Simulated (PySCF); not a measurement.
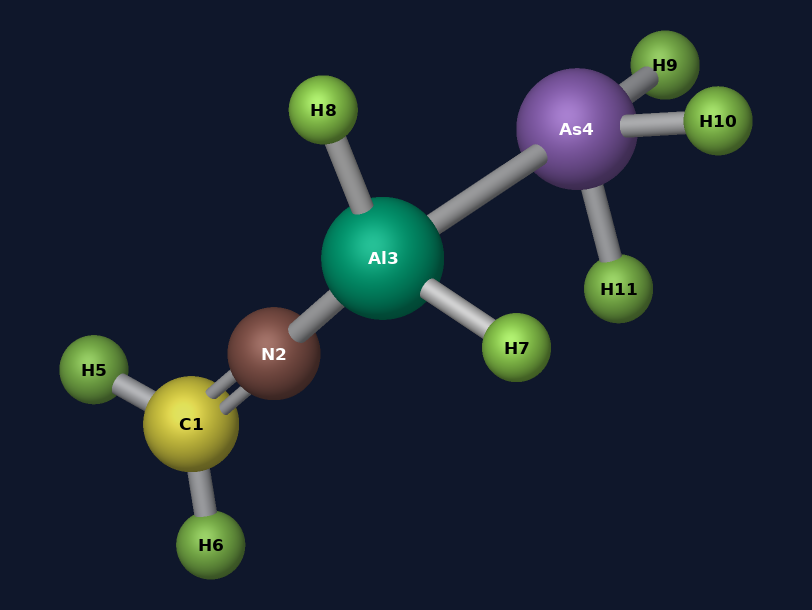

Computed geometry: GFN2-xTB optimisation. No frequency run is at hand to confirm it as a minimum. Properties computed with B3LYP/pcJ-1 (pcSseg-1 on As) indirect spin-spin coupling, non-relativistic, gas phase (PySCF 2.14.0). Isotopes: 27Al, 13C, 1H, 15N.

Give the spin–spin coupling constants of these pairs, with the number of bonds between them: N2/H7, N2/H6, N2/H5, N2/H10.

```
   pair  bonds apart  J (Hz)
 N2, H7            2    −9.9
 N2, H6            2    −1.8
 N2, H5            2    −1.7
N2, H10            3    −2.4
```

The geometry is semi-empirical. Around Al, As such bond lengths and angles can be off by a tenth of an ångström or more and by several degrees, and values that hang on the shape move with them.

The PySCF run behind this (11 atoms in its input) needed 47 s of wall time on one thread of Arm Neoverse N1, with a peak memory of 0.9 GiB. The host was shared with other jobs.
